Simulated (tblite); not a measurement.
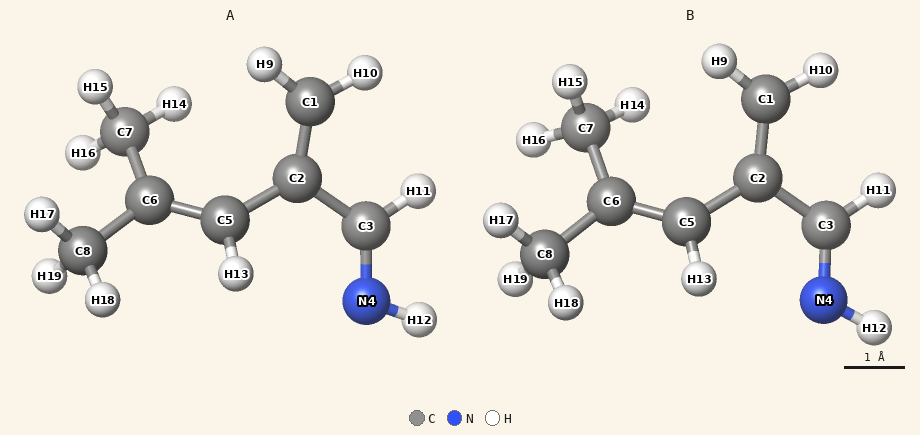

Two geometries of C7H11N, drawn at one scale. One is the start of a relaxation, the other its converged end. Style: ball-and-stick. Shown face on.

Computed with tblite, GFN2-xTB geometry optimisation, gas phase. 

> Which geometry has the lower energy?

Structure B is the relaxed one. After 93 geometry steps the energy has fallen by 0.152 eV. The atom that moves furthest after the best rigid fit is H16 (0.41 Å). By element the largest moves are H 0.41 Å, N 0.20 Å, C 0.19 Å. Some distances before and after: C2–C3 1.508 → 1.465 Å, C5–C6 1.354 → 1.334 Å, C1–H9 1.089 → 1.075 Å, C3–N4 1.273 → 1.260 Å. Bond angles that change, for instance: C3–N4–H12 110.3° → 115.5°, N4–C3–H11 120.2° → 124.3°, C2–C3–N4 124.6° → 121.4°.

Cost: the GFN2-xTB geometry optimisation behind this (19 atoms in its input) took 1.9 s (wall time) on one thread of Intel Xeon at 2.5 GHz, with a peak memory of 0.18 GiB. The host was shared with other jobs, which can slow a run.
